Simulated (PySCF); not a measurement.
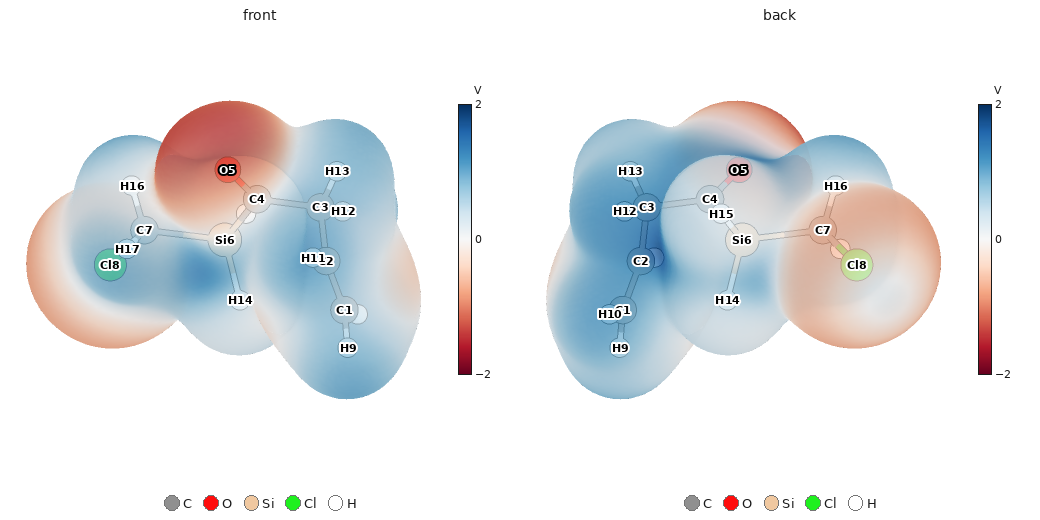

Figure. C5H9ClOSi (SMILES C=CCC(=O)[SiH2]CCl). The electrostatic potential painted on the density surface at 0.002 e/bohr³, seen from the front and from behind; the colour scale runs from red (negative) to blue (positive).

Geometry: GFN2-xTB.

The calculation used PBE0/pcSseg-1, SCF density, gas phase, non-relativistic in PySCF 2.14.0.

```xyz
17

C    -2.3208    0.4943   -1.0710
C    -2.1518   -0.1392    0.0748
C    -1.2194   -1.2953    0.2693
C    -0.0179   -0.7593    1.0249
O     0.0635   -0.8295    2.2284
Si    1.3628    0.0877   -0.0229
C     2.5512    0.8834    1.2336
Cl    3.9006    1.6620    0.3589
H    -2.9958    1.3278   -1.1636
H    -1.8051    0.1926   -1.9680
H    -2.6763    0.1800    0.9650
H    -0.8967   -1.6924   -0.6924
H    -1.7085   -2.0705    0.8616
H     0.7846    1.1037   -0.9000
H     2.0523   -0.9509   -0.7907
H     2.9933    0.1570    1.9125
H     2.0769    1.6607    1.8294
```

Where is the surface potential most negative and most positive?

The most negative region (about −1.4 V) lies over O5, the most positive (about +1.6 V) over Si6. O5 is a likely acceptor of a hydrogen bond.

Run time: the PBE0/pcSseg-1 NMR shielding run behind this (17 atoms in its input) took 46 s of wall time on one thread of Arm Neoverse V1, with a peak memory of 0.85 GiB. The host was shared, so the time is rough.
